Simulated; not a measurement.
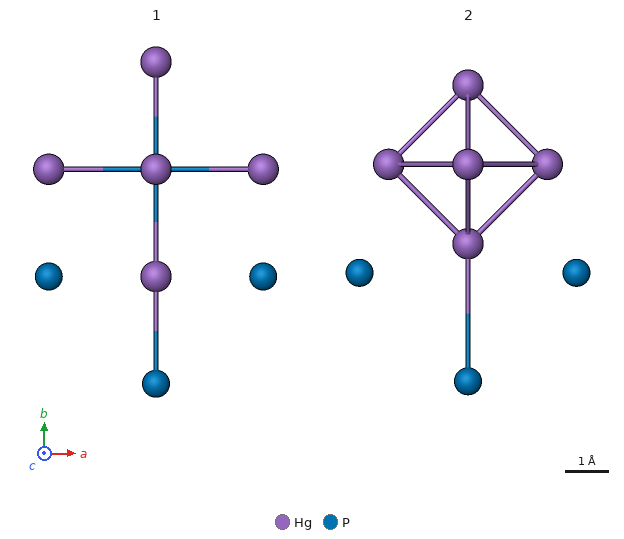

Two geometries of a crystal of Hg3P2 (a generated structure, set up in Fm-3m) (coarse preliminary run), drawn at one scale. One is the start of a relaxation, the other its converged end. Style: ball-and-stick. Shown: the atoms within 4.2 Å of the atom that moves most (axes of the conventional cell (4 times the calculation's cell)), along the c axis. Lengths and directions refer to the drawn axes.

These are results of DFT PBE, scalar-relativistic, plane waves, PAW, not measurements. Set-up: plane-wave cutoff 420 eV; k-point mesh 4 × 4 × 4; occupations gaussian; smearing width 0.1 eV; no spin polarisation; cell and atoms relaxed; force threshold 0.04 eV/Å; at most 70 steps.

Q: Which of the two is the end point?

A: Structure 1 is the relaxed one. After 5 accepted moves (6 points after the start) the energy has fallen by 3170 meV per atom. Largest force component: 24 eV/Å at the start, 0.00036 eV/Å at the end. Pressure: 43.71 GPa at the start and −0.07 GPa at the end. The SCF was repeated once at an unchanged geometry on a basis and grid sized afresh for the cell, which shifted the energy by 0.2 meV per atom at most. The largest moves relative to the cell, 0.68 Å, are those of Hg atoms. P stays in place. Cell: a = b = c 10.267 → 10.152 Å (−1.1 %). Volume −3.3 %. Near-neighbour distances that change, for instance: Hg–Hg 2.654 → 3.589 Å, Hg–P 3.257 → 2.538 Å, Hg–P 1.877 → 2.538 Å. Bonds break: Hg–Hg (2.65 → 3.59 Å). The space group (tolerance 0.01 Å) goes from Fm-3m (No. 225) to Pm-3m (No. 221). The run took 89 s on 1 thread of Arm Neoverse V1 (shared host), peak memory 0.56 GiB.
